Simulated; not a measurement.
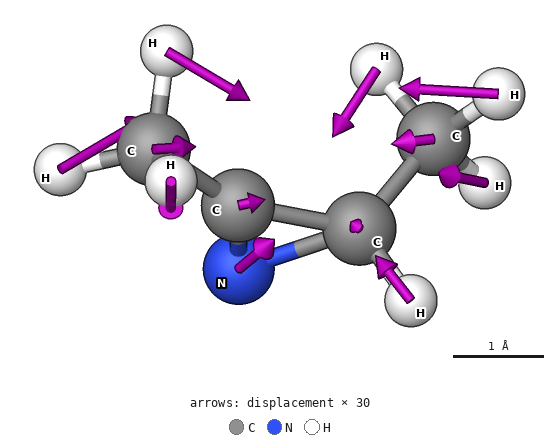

This is a relaxation of C4H7N. The starting structure is drawn; purple arrows show the displacements, 30 times their true length. The two geometries are superimposed by the best rigid fit.

Style: ball-and-stick. Shown at a tilt.

The start comes from PBE-D4/def2-SVP.

Level of theory: RKS PBE0-D4/def2-TZVP. (force threshold 0.005 eV/Å; at most 150 steps)

Which element moves most?

Hydrogen: up to 0.043 Å, against 0.025 Å for nitrogen.

Describe the change and its energy.

The energy falls by 1.42 kcal/mol in 7 geometry steps. The largest force component goes from 1.2 to 0.0032 eV/Å. An H atom moves most after the best rigid fit: 0.043 Å. By element the largest moves are H 0.043 Å, N 0.025 Å, C 0.018 Å. Near-neighbour distances that change, for instance: C–N 1.548 → 1.525 Å, C–N 1.270 → 1.250 Å, C–H 1.109 → 1.090 Å, C–C 1.459 → 1.445 Å.

Timing: the PBE0-D4/def2-TZVP relaxation behind this (12 atoms in its input) took 20 s (wall time) on 4 threads of Arm Neoverse V2. The host was shared with other jobs. The program was a development build.
